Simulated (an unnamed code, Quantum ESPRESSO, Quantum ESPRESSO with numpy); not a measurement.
# Quantum ESPRESSO and the unnamed code on the carriers of KCuBr2 (invented, CuAu-ordered zincblende type), part 3 of 4

How far can the band-edge numbers of KCuBr2 (invented, CuAu-ordered zincblende type) be trusted? Compute them twice, with different programs.

Quantum ESPRESSO 7.5 and the unnamed code; DFT PBEsol, scalar-relativistic, plane waves, GBRV ultrasoft pseudopotentials (the session's first sound run).

So far. Step 2 (Ground state, Quantum ESPRESSO): At this level the gap is 1.26 eV on the k-mesh of the self-consistent run, which can miss the band edges.

**4. Effective masses, Quantum ESPRESSO**

The curvature is taken from levels at small steps around each extremum, in 13 directions and at two step lengths.

Contents of bands.in:

```
 &control
  verbosity = 'high'
    calculation='bands',
    prefix='x',
    outdir='./tmp',
    pseudo_dir='./pseudo',
 /
 &system
  nbnd = 31
    ibrav=0,
    nat=4,
    ntyp=3,
    ecutwfc=45.0,
    ecutrho=270.0,
    occupations='fixed',
 /
 &electrons
  diago_full_acc = .true.
  diago_thr_init = 1.0d-9
    conv_thr=1.0d-12,
    mixing_beta=0.7,
    electron_maxstep=100,
 /
ATOMIC_SPECIES
 K      39.0983  K.upf
 Cu     63.5460  Cu.upf
 Br     79.9040  Br.upf
CELL_PARAMETERS angstrom
     4.331006097    0.000000000    0.000000000
     0.000000000    4.331006097    0.000000000
     0.000000000    0.000000000    6.757714634
ATOMIC_POSITIONS crystal
 K      0.000000000   0.000000000   0.000000000
 Cu     0.500000000   0.500000000   0.500000000
 Br     0.000000000   0.500000000   0.326277765
 Br     0.500000000   0.000000000   0.673722235
K_POINTS crystal
 159
   0.000000000  0.000000000  0.000000000 1
   0.005514408  0.000000000  0.000000000 1
   0.000000000  0.005514408  0.000000000 1
   0.000000000  0.000000000  0.008604190 1
   0.003899275  0.003899275  0.000000000 1
   0.003899275 -0.003899275  0.000000000 1
   0.003899275  0.000000000  0.006084081 1
   0.003899275  0.000000000 -0.006084081 1
      [... 151 more points cut here ...]
```

Launch:

```bash
$ OMP_NUM_THREADS=1 mpirun -n 4 pw.x -nk 4 -in bands.in > bands.out
```

The log of the run:

```text
[banner, memory and clock lines left out]
Program PWSCF v.7.5

     Atomic positions and unit cell read from directory:
     ./tmp/x.save/

     Message from routine setup:
     using ibrav=0 with symmetry is DISCOURAGED, use correct ibrav instead

     G-vector sticks info

     bravais-lattice index     =            0
     lattice parameter (alat)  =       8.1844  a.u.
     unit-cell volume          =     855.4094 (a.u.)^3
     number of atoms/cell      =            4
     number of atomic types    =            3
     number of electrons       =        42.00
     number of Kohn-Sham states=           31
     kinetic-energy cutoff     =      45.0000  Ry
     charge density cutoff     =     270.0000  Ry
     Exchange-correlation= SLA  PW   PSX  PSC
                           (   1   4  10   8   0   0   0)

     celldm(1)=   8.184415  celldm(2)=   0.000000  celldm(3)=   0.000000
     celldm(4)=   0.000000  celldm(5)=   0.000000  celldm(6)=   0.000000

     crystal axes: (cart. coord. in units of alat)
               a(1) = (   1.000000   0.000000   0.000000 )
               a(2) = (   0.000000   1.000000   0.000000 )
               a(3) = (   0.000000   0.000000   1.560311 )

     reciprocal axes: (cart. coord. in units 2 pi/alat)
               b(1) = (  1.000000  0.000000  0.000000 )
               b(2) = (  0.000000  1.000000  0.000000 )
               b(3) = (  0.000000  0.000000  0.640898 )

     PseudoPot. # 1 for K  read from file:
     ./pseudo/K.upf
     Pseudo is Ultrasoft + core correction, Zval =  9.0
     Using radial grid of  841 points,  6 beta functions with:
                l(1) =   0
                l(2) =   0
                l(3) =   1
                l(4) =   1
                l(5) =   2
                l(6) =   2
     Q(r) pseudized with  6 coefficients,  rinner =    1.500   1.500   1.500
                                                       1.500   1.500

     PseudoPot. # 2 for Cu read from file:
     ./pseudo/Cu.upf
     Pseudo is Ultrasoft + core correction, Zval = 19.0
     Using radial grid of  867 points,  6 beta functions with:
                l(1) =   0
                l(2) =   0
                l(3) =   1
                l(4) =   1
                l(5) =   2
                l(6) =   2
     Q(r) pseudized with  8 coefficients,  rinner =    1.150   1.150   1.150
                                                       1.150   1.150

     PseudoPot. # 3 for Br read from file:
     ./pseudo/Br.upf
     Pseudo is Ultrasoft + core correction, Zval =  7.0
     Using radial grid of  879 points,  6 beta functions with:
                l(1) =   0
                l(2) =   0
                l(3) =   1
                l(4) =   1
                l(5) =   2
                l(6) =   2
     Q(r) pseudized with  8 coefficients,  rinner =    1.200   1.200   1.200
                                                       1.200   1.200

     atomic species   valence    mass     pseudopotential
     K                 9.00    39.09830     K ( 1.00)
     Cu               19.00    63.54600     Cu( 1.00)
     Br                7.00    79.90400     Br( 1.00)

      8 Sym. Ops. (no inversion) found

   Cartesian axes

     site n.     atom                  positions (alat units)
         1        K      tau(   1) = (   0.0000000   0.0000000   0.0000000  )
         2        Cu     tau(   2) = (   0.5000000   0.5000000   0.7801553  )
         3        Br     tau(   3) = (   0.0000000   0.5000000   0.5090946  )
         4        Br     tau(   4) = (   0.5000000   0.0000000   1.0512159  )

   Crystallographic axes

     site n.     atom                  positions (cryst. coord.)
         1        K      tau(   1) = (  0.0000000  0.0000000  0.0000000  )
         2        Cu     tau(   2) = (  0.5000000  0.5000000  0.5000000  )
         3        Br     tau(   3) = (  0.0000000  0.5000000  0.3262778  )
         4        Br     tau(   4) = (  0.5000000  0.0000000  0.6737222  )

     number of k points=   159
                       cart. coord. in units 2pi/alat
        k(    1) = (   0.0000000   0.0000000   0.0000000), wk =   0.0125786
        k(    2) = (   0.0055144   0.0000000   0.0000000), wk =   0.0125786
        k(    3) = (   0.0000000   0.0055144   0.0000000), wk =   0.0125786
        k(    4) = (   0.0000000   0.0000000   0.0055144), wk =   0.0125786
        k(    5) = (   0.0038993   0.0038993   0.0000000), wk =   0.0125786
        k(    6) = (   0.0038993  -0.0038993   0.0000000), wk =   0.0125786
        [...]

                       cryst. coord.
        k(    1) = (   0.0000000   0.0000000   0.0000000), wk =   0.0125786
        k(    2) = (   0.0055144   0.0000000   0.0000000), wk =   0.0125786
        k(    3) = (   0.0000000   0.0055144   0.0000000), wk =   0.0125786
        k(    4) = (   0.0000000   0.0000000   0.0086042), wk =   0.0125786
        k(    5) = (   0.0038993   0.0038993   0.0000000), wk =   0.0125786
        k(    6) = (   0.0038993  -0.0038993   0.0000000), wk =   0.0125786
        [...]

     Dense  grid:    64091 G-vectors     FFT dimensions: (  45,  45,  72)

     Smooth grid:    34939 G-vectors     FFT dimensions: (  36,  36,  60)

     The potential is recalculated from file :
     ./tmp/x.save/charge-density

     Starting wfcs are   29 randomized atomic wfcs +    2 random wfcs

     Band Structure Calculation
     Davidson diagonalization with overlap

     Computing kpt #:     1  of    40 on this pool

     Computing kpt #:     2  of    40 on this pool

     Computing kpt #:     3  of    40 on this pool
     c_bands:  2 eigenvalues not converged

     Computing kpt #:     4  of    40 on this pool

     Computing kpt #:     5  of    40 on this pool
     c_bands:  2 eigenvalues not converged

     Computing kpt #:     6  of    40 on this pool

     Computing kpt #:     7  of    40 on this pool
     c_bands:  4 eigenvalues not converged

     Computing kpt #:     8  of    40 on this pool
     c_bands:  3 eigenvalues not converged

     Computing kpt #:     9  of    40 on this pool
     c_bands:  1 eigenvalues not converged

     Computing kpt #:    10  of    40 on this pool
     c_bands:  2 eigenvalues not converged

     Computing kpt #:    11  of    40 on this pool
     c_bands:  4 eigenvalues not converged

     Computing kpt #:    12  of    40 on this pool

     Computing kpt #:    13  of    40 on this pool
     c_bands:  2 eigenvalues not converged

     Computing kpt #:    14  of    40 on this pool
     c_bands:  5 eigenvalues not converged

     Computing kpt #:    15  of    40 on this pool
     c_bands:  2 eigenvalues not converged

     Computing kpt #:    16  of    40 on this pool
     c_bands:  3 eigenvalues not converged

[...]
c_bands:  2 eigenvalues not converged

[...]
c_bands:  1 eigenvalues not converged

[...]
c_bands:  3 eigenvalues not converged

[...]
c_bands:  3 eigenvalues not converged

[...]
c_bands:  1 eigenvalues not converged

[...]
Computing kpt #:    33  of    40 on this pool
     c_bands:  3 eigenvalues not converged

     Computing kpt #:    34  of    40 on this pool
     c_bands:  3 eigenvalues not converged

     Computing kpt #:    35  of    40 on this pool
     c_bands:  3 eigenvalues not converged

     Computing kpt #:    36  of    40 on this pool
     c_bands:  3 eigenvalues not converged

     Computing kpt #:    37  of    40 on this pool
     c_bands:  3 eigenvalues not converged

     Computing kpt #:    38  of    40 on this pool
     c_bands:  3 eigenvalues not converged

     Computing kpt #:    39  of    40 on this pool
     c_bands:  2 eigenvalues not converged

     Computing kpt #:    40  of    40 on this pool
     c_bands:  5 eigenvalues not converged

     ethr =  1.00E-09,  avg # of iterations =119.6

     End of band structure calculation

          k = 0.0000 0.0000 0.0000 (  4411 PWs)   bands (ev):

  -106.4639 -64.0928 -64.0402 -64.0402 -26.2337 -11.3584 -11.1384  -9.8174
    -9.8174  -9.5500  -0.3546   0.0492   0.0492   0.5711   1.2599   1.2599
     2.8111   2.9634   3.7865   3.7865   3.8147   5.0803   7.0028   8.4919
     8.9342  10.5892  11.3132  11.3132  11.5763  11.6346  11.6346

          k = 0.0055 0.0000 0.0000 (  4407 PWs)   bands (ev):

  -106.4639 -64.0928 -64.0402 -64.0402 -26.2337 -11.3583 -11.1384  -9.8174
    -9.8174  -9.5500  -0.3547   0.0491   0.0492   0.5711   1.2597   1.2599
     2.8112   2.9633   3.7849   3.7864   3.8158   5.0811   7.0032   8.4923
     8.9342  10.5890  11.3126  11.3131  11.5735  11.6343  11.6372

          k = 0.0000 0.0055 0.0000 (  4407 PWs)   bands (ev):

  -106.4639 -64.0928 -64.0402 -64.0402 -26.2337 -11.3583 -11.1384  -9.8174
    -9.8174  -9.5500  -0.3547   0.0491   0.0492   0.5711   1.2597   1.2599
     2.8112   2.9633   3.7849   3.7864   3.8158   5.0811   7.0032   8.4923
     8.9342  10.5890  11.3126  11.3131  11.5735  11.6343  11.6372

          k = 0.0000 0.0000 0.0055 (  4411 PWs)   bands (ev):

  -106.4639 -64.0928 -64.0402 -64.0402 -26.2337 -11.3586 -11.1382  -9.8174
    -9.8174  -9.5500  -0.3545   0.0492   0.0492   0.5709   1.2599   1.2599
     2.8111   2.9633   3.7865   3.7865   3.8145   5.0810   7.0030   8.4921
     8.9335  10.5886  11.3120  11.3120  11.5763  11.6359  11.6359

     [... levels at further points cut ...]
          k =-0.4682-0.5318-0.3523 (  4341 PWs)   bands (ev):

  -106.4638 -64.0927 -64.0403 -64.0403 -26.2242 -11.1137 -11.1084  -9.7919
    -9.7774  -9.7578  -1.3932  -0.0676   0.0935   0.7079   0.7234   1.2386
     2.7731   2.7902   2.8028   3.2060   3.3409   8.1526   8.1784   8.2961
     9.5948  10.7437  10.8367  11.4358  11.6345  12.4286  12.9817

     XML data file, pseudopotentials, collected wavefunctions
```

This step gave:

| Item | Value |
| --- | --- |
| gap | 1.214 eV |
| least direct gap at the extrema | 1.266 eV |

Principal masses from central differences at 0.008 and 0.03 1/Å; none where several bands meet, where no mass tensor could be fitted or where the gap at the point is too small for a parabola; 0.04 and 0.08 1/Å away from Γ, extrapolated to zero step, since the plane-wave count jumps with k. Band extrema:

| band | point | k1 | k2 | k3 | valleys in the zone | degeneracy | E - E_VBM (eV) | direct gap there (eV) | m1 (m_e) | m2 (m_e) | m3 (m_e) | DOS mass of one valley (m_e) | conductivity mass (m_e) | non-parabolicity (1/eV) |
| --- | --- | --- | --- | --- | --- | --- | --- | --- | --- | --- | --- | --- | --- | --- |
| conduction | Γ | 0 | 0 | 0 | 1 | 1 | 1.214 | 1.266 | 0.305 | 0.305 | 0.344 | 0.318 | 0.317 | - |
| valence | Γ-M 0.16 | 0.0821 | 0.0821 | 0 | 4 | 1 | 0 | 1.533 | 1.69 | 1.78 | 4.2 | 2.33 | 2.16 | - |
| valence | A | -0.5 | -0.5 | -0.5 | 1 | 1 | -0.5222 | 4.826 | 6.17 | 9.18 | 9.18 | 8.04 | 7.9 | - |

Cartesian directions of the cell. Directional masses, by row:

| band | point | branch from the edge | offset from the edge (eV) | m along 100 (m_e) | m along 010 (m_e) | m along 001 (m_e) | m along 110 (m_e) | m along 101 (m_e) | m along 011 (m_e) | m along 111 (m_e) |
| --- | --- | --- | --- | --- | --- | --- | --- | --- | --- | --- |
| conduction | Γ | 1 | 0 | 0.305 | 0.305 | 0.344 | 0.305 | 0.324 | 0.324 | 0.317 |
| valence | Γ-M 0.16 | 1 | 0 | 1.73 | 1.73 | 4.2 | 1.69 | 2.45 | 2.45 | 2.11 |
| valence | A | 1 | 0 | 9.25 | 9.25 | 6.24 | 9.23 | 7.35 | 7.35 | 7.87 |

The refined gap is 1.214 eV, 41 meV under the value on the ground-state mesh, which misses an extremum.

**5. Transport from the interpolated bands, Quantum ESPRESSO**

The bands are interpolated by star functions and summed on a fine mesh. With rigid bands and one relaxation time τ, the Seebeck coefficient is free of τ and the conductivities scale with it.

This step: DFT PBEsol, scalar-relativistic, plane waves, GBRV ultrasoft pseudopotentials (Quantum ESPRESSO with numpy post-processing).

This step gave:

```yaml
hole_density_of_states_mass_at_300_k: 8.95 m_e, all valleys
electron_density_of_states_mass_at_300_k: 0.323 m_e, all valleys; rough where light
gap_used: 1.214 eV
```

Mean of the diagonal. The Seebeck coefficient by n-type doping:

| n-type doping (cm^-3) | 300 K (μV/K) | 600 K (μV/K) | 900 K (μV/K) |
| --- | --- | --- | --- |
| 1.0e17 | -546 | -638 | -595 |
| 1.0e18 | -349 | -440 | -493 |
| 3.0e18 | -258 | -347 | -402 |
| 1.0e19 | -165 | -248 | -300 |
| 3.0e19 | -95.9 | -164 | -212 |
| 1.0e20 | -47.7 | -91.5 | -128 |
| 3.0e20 | -24.8 | -49.1 | -72.6 |
| 1.0e21 | -12.4 | -24.8 | - |

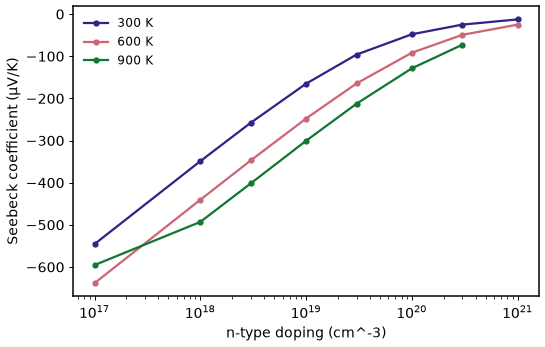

Seebeck coefficient, plotted against n-type doping.

Mean of the diagonal. Table of Seebeck coefficient by p-type doping:

| p-type doping (cm^-3) | 300 K (μV/K) | 600 K (μV/K) | 900 K (μV/K) |
| --- | --- | --- | --- |
| 1.0e17 | 932 | 998 | -508 |
| 1.0e18 | 733 | 826 | 267 |
| 3.0e18 | 638 | 731 | 583 |
| 1.0e19 | 535 | 627 | 643 |
| 3.0e19 | 441 | 533 | 568 |
| 1.0e20 | 338 | 430 | 467 |
| 3.0e20 | 247 | 336 | 373 |
| 1.0e21 | 156 | 236 | 270 |

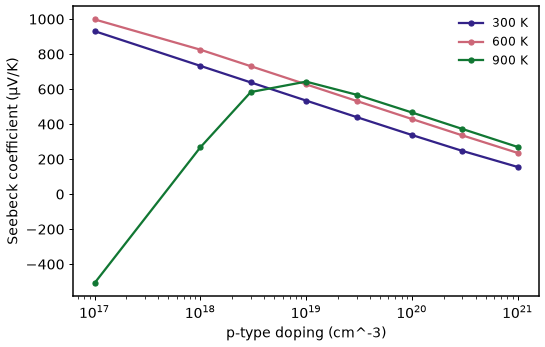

Seebeck coefficient against p-type doping.

The hot, lightly doped rows show conduction by both carriers. Its onset is set by the gap, which a semilocal level does not get right.

Settings: bands on 14×14×10 points, 1385 star functions (5 a point), sums on 81×81×55; no shift of the gap.

**6. Deformation potentials, Quantum ESPRESSO**

Levels of different cells share no zero. Differences between bands need none; single edges are taken against the potential at the nuclei and a deep semicore band.

Numbers from this step:

```yaml
modulus_for_uniform_scaling_voigt: 25 GPa
conduction_volume_potential: -3.146 eV, from the deepest semicore band
valence_volume_potential: -1.574 eV, from the deepest semicore band
longitudinal_constants: 34.8, 34.8, 35.5 GPa, along x, y and z of the run's Cartesian frame, ions relaxed
effective_acoustic_potentials: 3.45, 1.74 eV, electrons and holes, as the scattering model takes them: the volume part, with a shear part where a uniaxial potential or b and d were obtained; below cubic symmetry the r.m.s. over the strain directions that were run, each counted once
bulk_modulus: 23.9 GPa
volume_deformation_potential_of_the_gap: -1.572 eV, dE_gap/dlnV
pressure_coefficient_of_the_gap: 57.7 meV/GPa
```

Central differences at +-0.01; hydro per unit volume strain; mean over a degenerate set; potential at the nuclei: smooth potential under a Gaussian of 0.2 Å, mean over atoms; neither reference gives absolute potentials. Deformation, by row:

| strain | band | point | kx (Å⁻¹) | ky (Å⁻¹) | kz (Å⁻¹) | dE/d(strain), from the electrostatic potential at the nuclei (eV) | the same from the deepest semicore band (eV) | lowest branch less the mean (eV) | highest branch less the mean (eV) |
| --- | --- | --- | --- | --- | --- | --- | --- | --- | --- |
| hydro | conduction | Γ | 0 | 0 | 0 | -1.581 | -3.146 | - | - |
| hydro | valence | Γ-M 0.16 | -0.119 | -0.119 | 0 | -0.01 | -1.574 | - | - |
| xx | conduction | Γ | 0 | 0 | 0 | -1.684 | -2.599 | - | - |
| xx | valence | Γ-M 0.16 | -0.119 | -0.119 | 0 | -0.252 | -1.166 | - | - |
| zz | conduction | Γ | 0 | 0 | 0 | -1.293 | -4.121 | - | - |
| zz | valence | Γ-M 0.16 | -0.119 | -0.119 | 0 | 0.66 | -2.169 | - | - |

One per cent more volume, by uniform scaling, moves the gap of 1.21 eV by -16 meV.

(Continued in part 4 of 4.)

[Launcher and loader lines and one remark on files are left out of these logs.]

[Logs are printed without paths, hosts, clocks, repeated set-up lines and the standing remarks that a program may print on its own settings, such as how far it seeks lower states.]

[Hosts, paths, dates, database ids (printed as entryN), source tags and the programs' standing remarks are cut or masked in the printed files.]
